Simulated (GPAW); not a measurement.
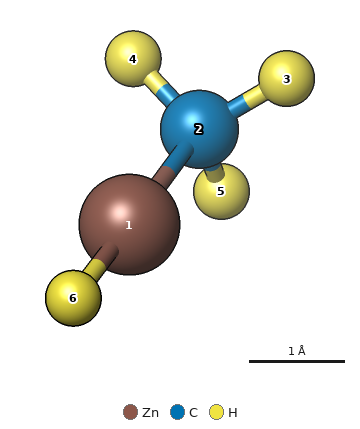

**Figure 1.** The structure (ball-and-stick view, seen at an oblique angle; atoms are numbered from 1 in the order of the input). Sticks mark near contacts.

Property calculation of CH4Zn

The run: property calculation of CH4Zn, SMILES [H][Zn][CH3]. Method and program: AM05/real-space grid, scalar-relativistic datasets (GPAW 26.7.0).

The run did not end well. The geometry comes from this level: GFN2-xTB.

Log:
```
__  _  _
 | _ |_)|_||  |
 |__||  | ||/\| - 26.7.0

units:  Angstrom and eV
cores:  1
OpenMP: False

Versions:
  Python: 3.12.14
  ASE:    3.29.0
  Numpy:  2.5.5
  Scipy:  1.18.1
  Libxc:  7.0.0

        _gpaw.cpython-312-aarch64-linux-gnu.so

Input parameters:
  mode=FD(),
  eigensolver=Davidson(niter=2),
  h=0.18,
  maxiter=150,
  xc=XC(name='AM05')

Diagonalizing LCAO Hamiltonian
Converting LCAO to fd mode
        .---------------------------.
       /|                           |
      / |                           |
     /  |                           |
    /   |                           |
   /    |                           |
  /     |                           |
 *      |                           |
 |      |                           |
 |      |        H                  |
 |      |       H C H               |
 |      |                           |
 |      |                           |
 |      |         Zn                |
 |      |         H                 |
 |      |                           |
 |      |                           |
 |      .---------------------------.
 |     /                           /
 |    /                           /
 |   /                           /
 |  /                           /
 | /                           /
 |/                           /
 *---------------------------*

Atoms  # Å, Bohr magnetons
|   | symbol |        x |        y |        z |    initial magnetic moments |
|---|--------|----------|----------|----------|-----------------------------|
| 0 |     Zn | 5.538080 | 5.851160 | 6.541240 | ( 0.0000,  0.0000,  0.0000) |
| 1 |      C | 5.554200 | 5.838920 | 8.548330 | ( 0.0000,  0.0000,  0.0000) |
| 2 |      H | 5.116240 | 6.735060 | 8.980250 | ( 0.0000,  0.0000,  0.0000) |
| 3 |      H | 6.560510 | 5.767340 | 8.952830 | ( 0.0000,  0.0000,  0.0000) |
| 4 |      H | 5.000000 | 5.000000 | 8.962380 | ( 0.0000,  0.0000,  0.0000) |
| 5 |      H | 5.543400 | 5.837850 | 5.000000 | ( 0.0000,  0.0000,  0.0000) |

Unit cell  # Å
| periodic |         x |         y |         z |   lengths |    angles |
|----------|-----------|-----------|-----------|-----------|-----------|
|       no | 11.560510 |  0.000000 |  0.000000 | 11.560510 | 90.000000 |
|       no |  0.000000 | 11.735060 |  0.000000 | 11.735060 | 90.000000 |
|       no |  0.000000 |  0.000000 | 13.980250 | 13.980250 | 90.000000 |

Number of symmetries: 1
Symmetry operations  # r_c * U_cc + t_c -> r_c
|   | kind |            matrix            |
|---|------|------------------------------|
| 0 |  E   |  1, 0, 0,  0, 1, 0,  0, 0, 1 |

BZ-sampling:
  Number of BZ points: 1
  Number of IBZ points: 1

  Monkhorst-Pack size: [1, 1, 1]
  Monkhorst-Pack shift: [0, 0, 0]

K-points  # in reciprocal-cell coordinates
|   |                                coordinates |     weight |
|---|--------------------------------------------|------------|
| 0 | (  0.00000000,   0.00000000,   0.00000000) | 1.00000000 |

Uniform wave function grid shape: (np.int64(63), np.int64(63), np.int64(75))
Spin-components: 1 (collinear spins)
Bands:           16
Projectors:      23
Spin-degeneracy: 2
Datatype:        float64

  Storage: CPU
  Wave functions: 38_102_400 bytes (38_102_400 per core)

Parallelization:
  kpt:    1
  domain: 1
  band:   1

Density:
  Valence electrons: 20.0
  Components: 1
  Grid points: [64 64 76]
  Charge: 0.0  # |e|

Potential:
  Grid points: [64 64 76]

species:
  Zn:
    name:    Zinc
    Z:       30.0
    valence: 12
    core:    18
    charge:  0.0  # [|e|]
    file:    Zn.AM05
    compensation charges:
      type: gauss
      rc: 0.37  # [Å]
      lmax: 2
    cutoffs:
      filter: 2.14  # [Å]
      core: 2.28  # [Å]
    projectors
    | kind |    occ | energy [eV] | rcut [Å] |
    |------|--------|-------------|----------|
    |   4s |  2.000 |      -5.940 |    1.286 |
    |   4p |  0.000 |      -1.050 |    1.270 |
    |   3d | 10.000 |     -10.184 |    1.180 |
    |    s |        |      21.272 |    1.286 |
    |    p |        |      26.161 |    1.270 |
    |    d |        |      17.028 |    1.180 |

    Using partial waves for Zn as LCAO basis

  C:
    name:    Carbon
    Z:       6.0
    valence: 4
    core:    2
    charge:  0.0  # [|e|]
    file:    C.AM05
    compensation charges:
      type: gauss
      rc: 0.20  # [Å]
      lmax: 2
    cutoffs:
      filter: 1.14  # [Å]
      core: 1.14  # [Å]
    projectors
    | kind |    occ | energy [eV] | rcut [Å] |
    |------|--------|-------------|----------|
    |   2s |  2.000 |     -13.603 |    0.635 |
    |   2p |  2.000 |      -5.213 |    0.635 |
    |    s |        |      13.608 |    0.635 |
    |    p |        |      21.998 |    0.635 |
    |    d |        |       0.000 |    0.635 |

    Using partial waves for C as LCAO basis

  H:
    name:    Hydrogen
    Z:       1.0
    valence: 1
    core:    0
    charge:  0.0  # [|e|]
    file:    H.AM05
    compensation charges:
      type: gauss
      rc: 0.15  # [Å]
      lmax: 2
    cutoffs:
      filter: 0.85  # [Å]
      core: 0.53  # [Å]
    projectors
    | kind |    occ | energy [eV] | rcut [Å] |
    |------|--------|-------------|----------|
    |   1s |  1.000 |      -6.332 |    0.476 |
    |    s |        |      20.879 |    0.476 |
    |    p |        |       0.000 |    0.476 |

    Using partial waves for H as LCAO basis

Reference energy: -49862.043975  # eV

eigensolver:
  Davidson
  Converge bands: occupied
  niter=2

density mixing:
  MSR1-Mixer
  Pratt-step length: 0.05
  Maximum mixing coefficient: 0.75
  Old densities: 10
  SVD Regularization: 0.005
  Good broyden scale: 1.0
  Trust region scale: 1.0
  Backstep threshold: 4.0
  History deletion threshold: 6.0
  Fourier metric: weight=20.0, sigma=0.015

occupation numbers:
  # Zero width

FastPoissonSolver using
    Stencil: 6*3+1=19 point O(h^6) finite-difference Laplacian
    FFT axes: []
    FST axes: [np.int64(0), np.int64(1), np.int64(2)]

xc functional:
  name: AM05 with 2 nearest neighbor stencil
interpolation: tri-quintic # 5. degree polynomial

Initialization done in: 2.191 s

convergence criteria:
- Maximum [total energy] change in last 3 cyles: 0.0005 eV / valence electron
- Maximum integral of absolute [dens]ity change: 0.0001 electrons / valence electron
- Maximum integral of absolute [eigenst]ate change: 4e-08 eV^2 / valence electron
maximum number of iterations: 150

SCF iterations
|iter     |     time |      energy | eigst |  dens |
|---------|----------|-------------|-------|-------|
|iter:   1| 00:00:03 |  -27.634880 | +1.09 |       |
|iter:   2| 00:00:04 |  -26.910506 | +0.44 | -0.75 |
|iter:   3| 00:00:06 |-2830.417762 | +3.91 | -0.78 |
|iter:   4| 00:00:08 |  136.636076 | +3.08 | +0.28 |
|iter:   5| 00:00:09 |  137.166667 | +2.34 | +0.01 |
|iter:   6| 00:00:11 |  115.958816 | +2.48 | -0.05 |
|iter:   7| 00:00:12 |-645567.035587 | +9.26 | -0.12 |
|iter:   8| 00:00:14 |-196143.420085 | +8.20 | +0.29 |
|iter:   9| 00:00:15 |-8405127.874209 |+11.37 | +0.29 |
|iter:  10| 00:00:17 |-15606740.201931 |+12.32 | +0.30 |
[... 130 lines of further cycles ...]
|iter: 141| 00:03:44 |-48620746.069472 |+14.12 | +0.20 |
|iter: 142| 00:03:46 |-12992056.476480 |+12.50 | +0.21 |
|iter: 143| 00:03:47 |-36909588.841082 |+13.29 | +0.22 |
|iter: 144| 00:03:49 |-86994792.305617 |+14.07 | +0.22 |
|iter: 145| 00:03:50 |-84017386.822617 |+14.09 | +0.21 |
|iter: 146| 00:03:52 |-177923805.655481 |+14.93 | +0.21 |
|iter: 147| 00:03:53 |-182982364.246179 |+15.01 | +0.21 |
|iter: 148| 00:03:55 |-653111885.505023 |+15.57 | +0.22 |
|iter: 149| 00:03:57 |-2902050145.142461 |+16.64 | +0.26 |
|iter: 150| 00:03:58 |-5425292284.003326 |+17.04 | +0.31 |
gpaw.KohnShamConvergenceError
```

The run was set up as follows.

Input (ch4zn.py):
```python
import numpy as np
from ase.io import read
from ase.units import Debye
from gpaw import GPAW, setup_paths
from gpaw.atom.configurations import parameters
from gpaw.atom.generator import Generator

# Atomic positions
atoms = read('ch4zn.xyz')
atoms.center(vacuum=5.0)

# PAW datasets for this functional
for symbol in ['C', 'H', 'Zn']:
    Generator(symbol, xcname='AM05', scalarrel=True, nofiles=True, txt=None).run(**parameters[symbol])
setup_paths.insert(0, '.')

# Calculator
calc = GPAW(mode='fd', h=0.18, xc='AM05', eigensolver='davidson', maxiter=150, txt='-')
atoms.calc = calc

energy = atoms.get_potential_energy()
print(f'Energy                  {energy:.5f} eV')
forces = atoms.get_forces()
print('Forces (eV/Ang)')
for symbol, f in zip(atoms.symbols, forces):
    print(f'{symbol:2} {f[0]:9.4f} {f[1]:9.4f} {f[2]:9.4f}')
dipole = atoms.get_dipole_moment() / Debye
print(f'Dipole: {np.linalg.norm(dipole):.3f} D')
homo, lumo = calc.get_homo_lumo()
print(f'HOMO: {homo:.3f} eV')
print(f'LUMO: {lumo:.3f} eV')
print(f'Gap = {lumo - homo:.3f} eV')

# Non-self-consistent energies
nsc = {}
for xc in ['WC', 'GGA_XC_XLYP', 'BLYP', 'MGGA_X_SCAN+MGGA_C_SCAN', 'MGGA_X_MS2+GGA_C_REGTPSS', 'MGGA_X_R2SCAN+MGGA_C_R2SCAN', 'GGA_X_N12+GGA_C_N12', 'GGA_X_SOGGA11+GGA_C_SOGGA11', 'PBEsol', 'GGA_X_B88+GGA_C_PW91']:
    nsc[xc] = energy + calc.get_xc_difference(xc)
    print(f'{xc:32} {nsc[xc]:12.4f} eV')
```

File ch4zn.xyz:
```
6

Zn    -0.013990     0.012770    -1.289600
C      0.002130     0.000530     0.717490
H     -0.435830     0.896670     1.149410
H      1.008440    -0.071050     1.121990
H     -0.552070    -0.838390     1.131540
H     -0.008670    -0.000540    -2.830840
```

Launched with:
```bash
python ch4zn.py > ch4zn.log
```

What the run reported:

| quantity | value |
| --- | --- |
| outcome | not converged |
| hardware | 1 thread of Arm Neoverse V2, 24 GiB of memory available, shared host |
| wall time | 4 min |
| peak memory | 0.7 GiB |

What went wrong:

The run did not converge. Its last values aren't those of a finished run. Further notes kept with the run: datasets made with stock radii, not tested.
